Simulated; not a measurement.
C3H9NSi: several calculations on one system

## 1. Relaxation

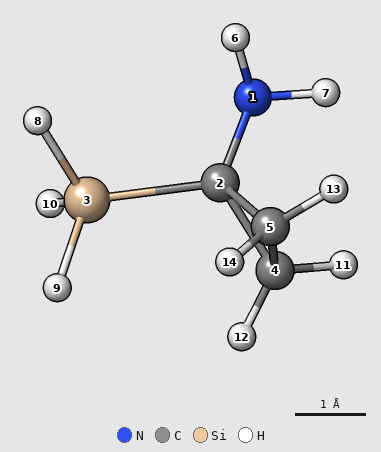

This is the input geometry for a relaxation of C₃H₉NSi. The picture is a ball-and-stick view, seen at a tilt.

The run was meant to prepare an end point of a later path (torsion) calculation, from a guessed geometry; whether the relaxed structure still is that end point isn't judged here.

The calculation used RKS PBE0-D4/STO-3G.

Input file:
```yaml
crystal:
  periodic: [false, false, false]
  atoms:
    - { symbol: "N", position_ang: [-1.1056, 1.2839, 0.103] }
    - { symbol: C, position_ang: [-0.2343, 0.1821, 0.0179] }
    - { symbol: Si, position_ang: [0.7768, -0.1808, 1.6109] }
    - { symbol: C, position_ang: [-0.5622, -1.0177, -0.787] }
    - { symbol: C, position_ang: [0.4531, -0.1292, -1.3105] }
    - { symbol: H, position_ang: [-0.6387, 2.223, 0.1583] }
    - { symbol: H, position_ang: [-1.6928, 1.4068, -0.7498] }
    - { symbol: H, position_ang: [1.6259, 1.0491, 1.9821] }
    - { symbol: H, position_ang: [1.7628, -1.2787, 1.3989] }
    - { symbol: H, position_ang: [-0.0805, -0.5631, 2.7735] }
    - { symbol: H, position_ang: [-1.6022, -1.0142, -1.2756] }
    - { symbol: H, position_ang: [-0.3318, -2.0136, -0.4353] }
    - { symbol: H, position_ang: [0.178, 0.5226, -2.1716] }
    - { symbol: H, position_ang: [1.4385, -0.4994, -1.286] }
basis:
  gaussian: { orbitals: STO-3G }
hamiltonian:
  xc: pbe0
  dispersion: d4
relax:
  f_tol: 0.015
  max_steps: 40
```

Run as
```bash
dft run input.yaml --threads 1 --pin off --max-ram 2048MiB --backend cpu --events-out ev --progress --plain --runs-dir out
```

### Where does the relaxation end?

The largest move after the best rigid fit is that of H6, 0.13 Å. Largest moves by element: H 0.13 Å, N 0.10 Å, C 0.08 Å, Si 0.05 Å. Among the contacts that change: Si3–H8 1.540 → 1.444 Å, N1–C2 1.407 → 1.496 Å, C4–C5 1.447 → 1.518 Å, C4–H11 1.149 → 1.093 Å. Bond angles that change, for instance: C2–N1–H6 115.3° → 105.2°, C2–N1–H7 113.0° → 105.6°, N1–C2–C4 122.0° → 116.2°. After 5 accepted moves (7 points after the start) the energy has fallen by 71.1 kJ/mol. Largest force component: 5.5 eV/Å at the start, 0.012 eV/Å at the end. The line search rejected the trial steps at points 3, 6 of the run, counted from 0.

The structure at the end:

```xyz
14

N    -1.1616    1.2754    0.1810
C    -0.1790    0.1553    0.0446
Si    0.8006   -0.1387    1.6132
C    -0.6341   -1.0403   -0.7825
C     0.4614   -0.1376   -1.3197
H    -0.5753    2.1528    0.2466
H    -1.6106    1.3778   -0.7699
H     1.5110    1.0659    1.9713
H     1.7502   -1.1987    1.3754
H    -0.0785   -0.5127    2.6939
H    -1.6156   -0.9782   -1.2597
H    -0.3690   -2.0477   -0.4525
H     0.2037    0.5192   -2.1548
H     1.4836   -0.5218   -1.3581
```

After the run, drawn alike:

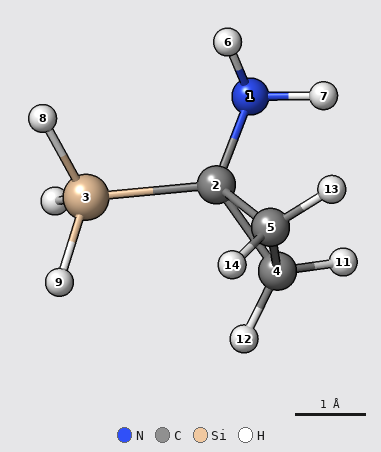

Limits of the set-up: STO-3G is a minimal basis, so the numbers are rough.

## 2. Relaxation

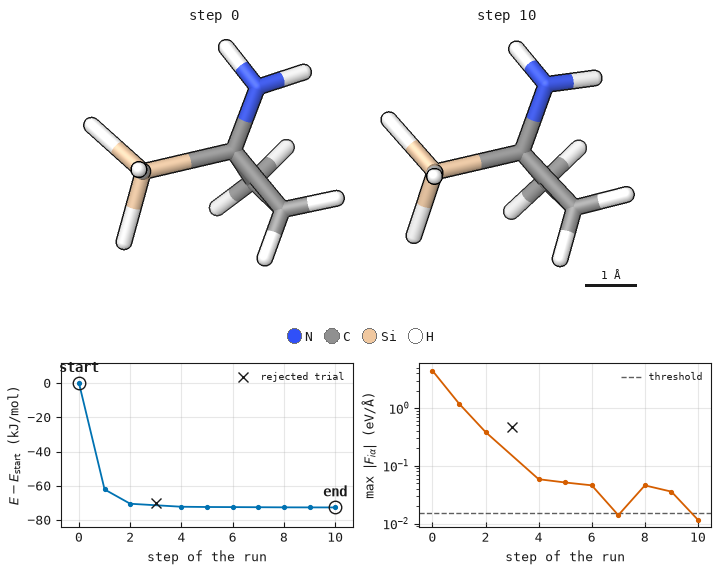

First and last geometry of a relaxation of C3H9NSi, with the history of the run. The picture is a stick view, seen at a tilt.

The run was meant to prepare an end point of a later path (torsion) calculation, from a guessed geometry; whether the relaxed structure still is that end point isn't judged here.

The calculation used an electronic-structure code, RKS PBE0-D4/STO-3G.

The input:
```yaml
crystal:
  periodic: [false, false, false]
  atoms:
    - { symbol: "N", position_ang: [-1.1056, 1.2839, 0.103] }
    - { symbol: C, position_ang: [-0.2343, 0.1821, 0.0179] }
    - { symbol: Si, position_ang: [-1.08317, -1.49932, -0.36143] }
    - { symbol: C, position_ang: [1.14165, 0.30881, -0.51652] }
    - { symbol: C, position_ang: [1.00265, 0.13362, 0.91327] }
    - { symbol: H, position_ang: [-0.6387, 2.223, 0.1583] }
    - { symbol: H, position_ang: [-1.6928, 1.4068, -0.7498] }
    - { symbol: H, position_ang: [-2.12191, -1.81794, 0.72986] }
    - { symbol: H, position_ang: [-0.11273, -2.62987, -0.31008] }
    - { symbol: H, position_ang: [-1.74312, -1.53224, -1.70164] }
    - { symbol: H, position_ang: [1.42001, 1.34825, -0.91954] }
    - { symbol: H, position_ang: [1.57271, -0.45217, -1.15189] }
    - { symbol: H, position_ang: [1.17442, 1.02206, 1.5638] }
    - { symbol: H, position_ang: [1.30838, -0.8012, 1.28917] }
basis:
  gaussian: { orbitals: STO-3G }
hamiltonian:
  xc: pbe0
  dispersion: d4
relax:
  f_tol: 0.015
  max_steps: 40
```

Launched with:
```bash
dft run input.yaml --threads 1 --pin off --max-ram 2048MiB --backend cpu --events-out ev --progress --plain --runs-dir out
```

Q: Did the run converge, and what did it change?

A: It converged. Over 9 accepted moves (10 points after the start) the energy falls by 72.7 kJ/mol. Largest force component: 4.5 eV/Å at the start, 0.012 eV/Å at the end. The line search rejected the trial step at point 3 of the run, counted from 0. The forces were under the threshold at step 7 (counted from 0), but the run went on from there. H10 moves most after the best rigid fit: 0.26 Å. Largest moves by element: H 0.26 Å, N 0.10 Å, C 0.08 Å, Si 0.05 Å. Among the contacts that change: Si3–H8 1.540 → 1.443 Å, N1–C2 1.407 → 1.496 Å, C4–C5 1.447 → 1.518 Å, C4–H11 1.149 → 1.093 Å. Among the angles between lasting bonds that change: C2–N1–H6 115.3° → 105.7°, C2–N1–H7 113.0° → 105.2°, Si3–C2–C4 114.5° → 119.9°. Cost: 29 s on 1 thread of Intel(R) Xeon(R) Platinum 8375C CPU @ 2.90GHz (Ice Lake), with other jobs on the host, peak memory 0.14 GiB.

Limits of the set-up: STO-3G is a minimal basis, so the numbers are rough.

## 3. Path

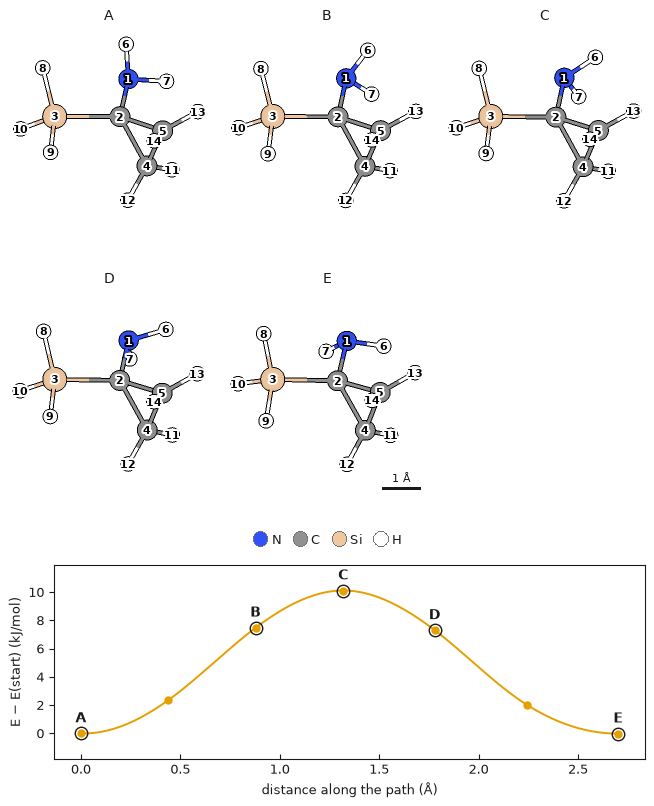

A nudged-elastic-band calculation for C$_{3}$H$_{9}$NSi. Images are numbered from 0 (start) to 6 (end). Frames A to E are images 0, 2, 3, 4, 6. The picture is a ball-and-stick view, seen at a tilt.

Computed with RKS PBE0-D4/STO-3G. Run with 5 movable images; climbing image; force threshold 0.05 eV/Å; iteration limit 60; starting path through a guess of the saddle point.

### Describe the mechanism and the energy profile.

The barrier is about 10.1 kJ/mol in both directions, with image 3 at the top; the ends have the same energy. The motion is a rotation about the N1–C2 bond by about 115°. No bond forms or breaks between the ends. Bond angles that change up to the highest image, for instance: N1–C2–C4 116.2° → 118.9°. The band converged in 7 iterations, with a climbing image at the top.

Limits of the set-up: STO-3G is a minimal basis, so the numbers are rough.

The run took 100 s on 1 thread of Intel(R) Xeon(R) Platinum 8375C CPU @ 2.90GHz (Ice Lake), with other jobs on the host, peak memory 0.12 GiB.
